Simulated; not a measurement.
# States layer by layer in Pt(110)

The density of states of Pt(110), projected onto the atoms of each layer (PBE, 10 × 14 k-points in the plane). Symbols along the top name the layers, the dashed line is the Fermi level. The brightest or darkest 1 % of values share one colour.

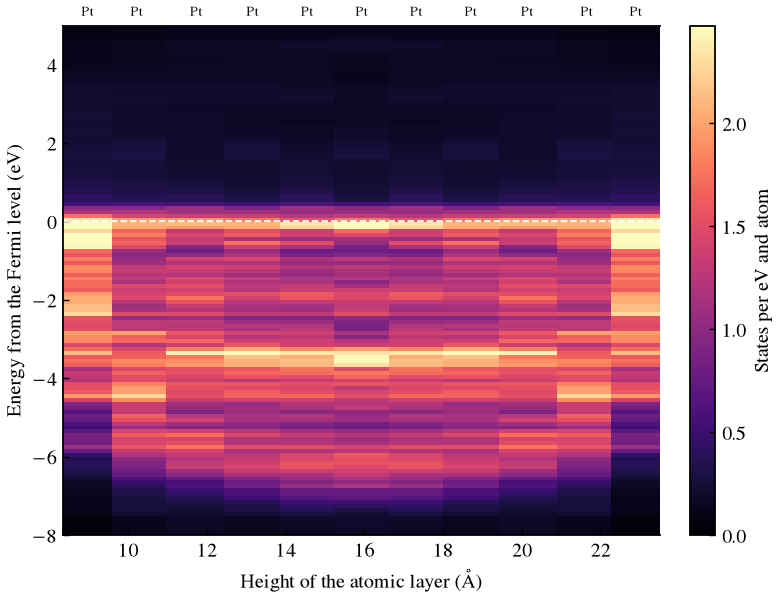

Within 1 eV of the Fermi level the lowest layer holds 1.59 states per eV and atom, the topmost 1.59 and the middle one 1.07. Of the filled states down to −8 eV, those at the surface spread less (root-mean-square width 1.77 eV) than those in the middle (2.07 eV), as atoms with fewer neighbours have narrower bands. Spin–orbit coupling is left out.

Unless a measurement is named, the values are calculated.

Run time: 4.5 min on 4 threads of Arm Neoverse V2, shared host (SCF, bands and DOS, PBE, Pt, 11 atoms, k-mesh 10×14×1, cutoff 420 eV).
